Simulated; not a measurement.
# Sn2GeO3: further runs on a relaxed guess, part 3 of 3

The task, for Sn2GeO3: see whether it has a gap, which orbitals make up the states near it and how charge is shared, tighten the relaxation and compute its phonons.

DFT PBE, scalar-relativistic, plane waves, PAW. The steps go on from the part before.

## (5) Variant: mp_grid.grid [4, 1, 4], dispersion d3bjatm, accuracy high, ecutwfc left out

Input file input.yaml:

```yaml
crystal:
  lattice:
    - [3.4927395519, 0.0, 0.0]
    - [0.0, 14.8980398076, 0.0]
    - [0.0, 0.0, 4.1948342459]
  atoms:
    - { symbol: Sn, position: [0.5, 0.4030745413, 0.0066777012] }
    - { symbol: Sn, position: [0.5, 0.752724458, 0.0076140736] }
    - { symbol: Sn, position: [0.0, 0.5969254587, 0.5066777012] }
    - { symbol: Sn, position: [0.0, 0.247275542, 0.5076140736] }
    - { symbol: Ge, position: [0.5, 0.0677199665, 0.9274221697] }
    - { symbol: Ge, position: [0.0, 0.9322800335, 0.4274221697] }
    - { symbol: O, position: [0.5, 0.3367807029, 0.5066098723] }
    - { symbol: O, position: [0.5, 0.6863090935, 0.5061915785] }
    - { symbol: O, position: [0.5, 0.9991166572, 0.5449339703] }
    - { symbol: O, position: [0.0, 0.3136909065, 0.0061915785] }
    - { symbol: O, position: [0.0, 0.6632192971, 0.0066098723] }
    - { symbol: O, position: [0.0, 0.0008833428, 0.0449339703] }
kpoints:
  mp_grid: { grid: [4, 1, 4] }
hamiltonian:
  xc: pbe
  dispersion: d3bjatm
scf:
  occupations: { method: fixed }
output:
  forces: true
  eigenvalues: true
  stress: true
accuracy: high
```

Command:

```console
> dft run input.yaml --threads 4 --pin off --max-ram 8192MiB --backend cpu --events-out ev --progress --plain --runs-dir out
```

What it wrote, shortened:

```text
Warning: RAYON_NUM_THREADS=4 ignored (pool sized by the plan → 4); use --threads N
[...]
Pseudopotentials: kind: paw
Pseudopotential: Sn, paw, valence charge 14, recommended cutoff 420 eV (normal), Sn.paw
Pseudopotential: Ge, paw, valence charge 14, recommended cutoff 420 eV (normal), Ge.paw
Pseudopotential: O, paw, valence charge 6, recommended cutoff 420 eV (normal), O.paw
Functional definition: PBE
[...]
Crystal: 12 atoms, lattice volume = 218.278 Å³
Basis set: ecut = 420 eV, 4237 PW (Γ), exchange–correlation on 54×240×72 points (8 copies of the dense FFT grid, shifted against one another)
[...]
WARN: dispersion: an atom stands within reach of a switch of its C6 between two reference coordination numbers of its element: through that C6 alone, e_disp changes by 0.025 eV or more while the distances to its neighbours run over a stretch of 0.05 Å that contains this geometry (sites [...]
  atom   2  Sn     0.00000000    -0.04040627    -0.02660879
  atom   3  Sn     0.00000000    -0.00993905    -0.00075790
  atom   4  Sn     0.00000000     0.04040627    -0.02660879
  atom   5  Ge     0.00000000     0.25278069    -0.02829109
  atom   6  Ge     0.00000000    -0.25278069    -0.02829109
  atom   7  O      0.00000000     0.00594267     0.00227740
  atom   8  O     -0.00000000     0.00021398    -0.00038640
[...]
--- Stress (GPa, compression-positive) ---
       -0.681476       0.000000       0.000000
        0.000000      -0.841479       0.000000
        0.000000       0.000000      -0.986342
  P = ⅓ Tr σ = -0.8364 GPa (-8.364 kbar)
--- Band table (eV; the first three rows and the last of 9) ---
[...]
```

It took 4.7 s on 4 threads of Arm Neoverse V1, shared host; peak memory 0.66 GiB.

| run | ending | energy change | pressure (GPa) | gap (eV) | force (eV/Å) | cycles | time |
| --- | --- | --- | --- | --- | --- | --- | --- |
| step 4 | converged | 0 | 0.0 | 0.96 | 0.00 | 63 | 3.4 min |
| variant | converged | -195.3 meV/atom (dispersion and other settings together) | -0.8 | 0.96 | 0.25 | 12 | 4.7 s |

Changing the k-point mesh, dispersion term and accuracy level moves the energy by -195.3 meV/atom, and the pressure goes from 0.0 to -0.8 GPa and the largest force goes from 0.00 to 0.25 eV/Å.

## (6) Phonons on a q mesh

Input file input.yaml:

```yaml
crystal:
  lattice:
    - [3.4927395519, 0.0, 0.0]
    - [0.0, 14.8980398076, 0.0]
    - [0.0, 0.0, 4.1948342459]
  atoms:
    - { symbol: Sn, position: [0.5, 0.4030745413, 0.0066777012] }
    - { symbol: Sn, position: [0.5, 0.752724458, 0.0076140736] }
    - { symbol: Sn, position: [0.0, 0.5969254587, 0.5066777012] }
    - { symbol: Sn, position: [0.0, 0.247275542, 0.5076140736] }
    - { symbol: Ge, position: [0.5, 0.0677199665, 0.9274221697] }
    - { symbol: Ge, position: [0.0, 0.9322800335, 0.4274221697] }
    - { symbol: O, position: [0.5, 0.3367807029, 0.5066098723] }
    - { symbol: O, position: [0.5, 0.6863090935, 0.5061915785] }
    - { symbol: O, position: [0.5, 0.9991166572, 0.5449339703] }
    - { symbol: O, position: [0.0, 0.3136909065, 0.0061915785] }
    - { symbol: O, position: [0.0, 0.6632192971, 0.0066098723] }
    - { symbol: O, position: [0.0, 0.0008833428, 0.0449339703] }
basis:
  ecutwfc: 420
kpoints:
  mp_grid: { grid: [8, 2, 8] }
hamiltonian:
  xc: pbe
scf:
  occupations: { method: fixed }
output:
  eigenvalues: true
phonons:
  method: dfpt
  dielectric: true
  rigid_motions: translations
  qmesh: [2, 1, 2]
  temperatures: { t_max: 1000, t_step: 100 }
  qpath:
    path:
      - [[0.0, 0.0, 0.0], [0.5, 0.0, 0.0], [0.5, 0.5, 0.0], [0.0, 0.5, 0.0], [0.0, 0.0, 0.0], [0.0, 0.0, 0.5], [0.5, 0.0, 0.5], [0.5, 0.5, 0.5], [0.0, 0.5, 0.5], [0.0, 0.0, 0.5]]
      - [[0.5, 0.0, 0.0], [0.5, 0.0, 0.5]]
      - [[0.0, 0.5, 0.0], [0.0, 0.5, 0.5]]
      - [[0.5, 0.5, 0.0], [0.5, 0.5, 0.5]]
    npoints: 8
```

Command:

```console
> dft run input.yaml --threads 4 --pin off --max-ram 8192MiB --backend cpu --events-out ev --progress --plain --runs-dir out
```

What it wrote, shortened:

```text
Warning: phonons: the dynamical matrix that this run interpolates holds no multipole term above the dipole-dipole one, and a site of this crystal is no centre of inversion, so its interpolated transverse optical and acoustic branches and sound speeds can stay off near Gamma, and the [...]
Warning: RAYON_NUM_THREADS=4 ignored (pool sized by the plan → 4); use --threads N
[...]
[... 5 set-up lines as earlier in the session ...]
[...]
WARN: field response: ε∞ stands inside a basis, on 8×2×8 points; the force constants stand on the 8×2×8 k-mesh, whose period is 13.21 times the interband length at k = (-0.5000, 0.0000, -0.5000), direct gap 2.308 eV, under 14: take them and everything formed from them as unconverged, and [...]
        425.82      1             0.0390
        430.23      1            11.7879
        434.42      1            24.8610
        500.23      1            61.5232
        508.56      1             6.6079
        600.05      1             5.8989
--- Phonons (arbitrary-q DFPT): 4 irreducible q on the 2×1×2 mesh ---
[...]
  sum rule: each row above includes the acoustic sum rule's correction from the zone centre's row sums; it moved no ω² by more than (1.27 cm⁻¹)²
  mesh force constants: q→R imaginary residual 0.00e0; ASR residual 9.409e-5 → 0.000e0 eV/Å²; symmetrization residual 0.000e0 eV/Å²
  interpolated dispersion: 101 rows × 36 modes
  density of states and harmonic sums: on the 18×5×16 q-mesh, interpolated from the force constants of a 2×1×2 supercell (with the dipole–dipole term)
  largest difference from the sums on the solved wave vectors: F 1.12e-1 eV, S 1.39e-4 and C_V 5.02e-5 eV/K
[...]
```

It took 45 min on 4 threads of Arm Neoverse V1, shared host; peak memory 5.1 GiB.

Frequencies at the path's corners, from the force constants of the 2×1×2 mesh (cm⁻¹):

```
point                                                                                                                                frequencies
    X      68 68 70 70 78 78 80 80 91 91 128 128 176 176 176 176 207 207 249 249 339 339 345 345 352 352 353 353 375 375 413 413 415 415 471 471
    S      68 68 70 70 77 77 81 81 91 91 128 128 176 176 177 177 207 207 249 249 337 337 347 347 352 352 354 354 375 375 413 413 415 415 471 471
    Y        15 18 18 18 19 20 33 38 41 92 93 97 108 109 112 164 166 182 189 191 217 270 298 299 350 351 352 375 410 413 425 426 432 507 508 614
    Z        56 56 72 72 74 74 83 83 91 91 91 91 151 151 154 154 166 166 308 308 309 309 345 345 350 350 369 369 371 371 413 413 415 415 551 551
    U  18 18 80 80 85 85 112 112 136 136 138 138 159 159 163 163 181 181 221 221 226 226 244 244 270 270 282 282 287 287 480 480 482 482 527 527
    R  18 18 81 81 84 84 112 112 136 136 138 138 159 159 163 163 181 181 221 221 226 226 244 244 272 272 277 277 290 290 480 480 482 482 527 527
    T        56 56 71 71 74 74 83 83 91 91 91 91 151 151 154 154 166 166 308 308 309 309 344 344 351 351 369 369 371 371 412 412 416 416 551 551
```

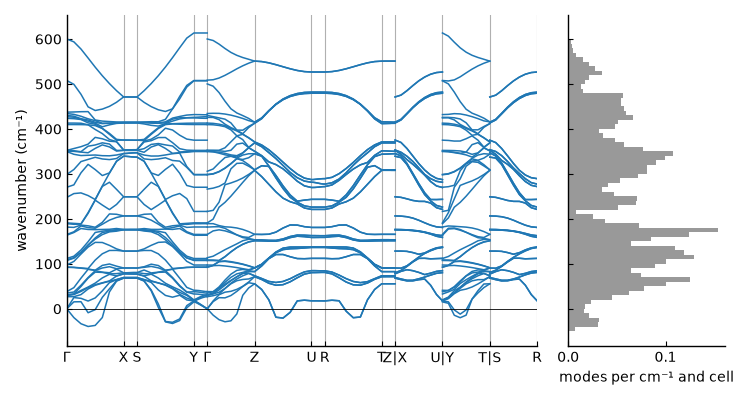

Phonon dispersion and density of states; imaginary frequencies are drawn below zero; the LO field is included.

With imaginary modes the harmonic sums leave part of the spectrum out, so they are not quoted.

## (7) Summary of results

This closing draws on all 3 parts.

```
                                                quantity                          value
                                                     gap  0.94 eV, indirect on the path
highest frequency on the q mesh (Γ without the LO field)                       600 cm⁻¹
```

What this shows: It has a gap of 0.94 eV, with the valence top between Γ and X and the conduction bottom at U on the path. Of the projected weight, the top eV of the valence band is O 2p (43 %) and Sn 5s (24 %), and the lowest eV of the conduction band Sn 5p (53 %) and Ge 4p (21 %). No mode on the 2×1×2 mesh is imaginary. Between the mesh points the interpolation dips to 39i cm⁻¹, which a finer mesh would have to confirm. The q mesh is coarse, so values between its points are rough. Layers here are held mostly by dispersion, which this level lacks, so their spacing and the stiffness across them are unreliable there.

Spin-orbit coupling is left out, though the cell holds Sn; it can move the gap. A log calls its force constants unconverged on the k mesh, so modes and the static dielectric constant formed from them are rough.
